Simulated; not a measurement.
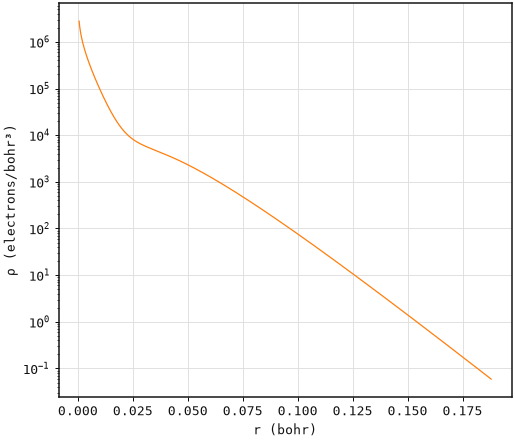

Np⁸⁷⁺ (Z = 93, 6 electrons); electrons: [He] 2s2 2p2 (high spin). The calculation used the in-house radial solver at this level: scalar-relativistic Kohn-Sham, PBE, spin-polarised, spherical densities, point nucleus.

```
Z 93
configuration [He] 2s2 2p2 2p0
relativity scalar-relativistic
functional pbe,pbe
spin polarised
nucleus point
c 137.035999084
```

The plot shows the electron density ρ(r) on a logarithmic scale.

> What does the plot show?

The density falls from 2.8×10⁶ electrons/bohr³ at the inner end (r = 0.00054 bohr) to 0.001 at r = 0.236 bohr, a common measure of the size of an atom or ion. The steps in the slope mark the shells; the radial density has its minima at 0.025 bohr.

Timing: the run behind this took 0.11 s on one thread (processor not recorded).
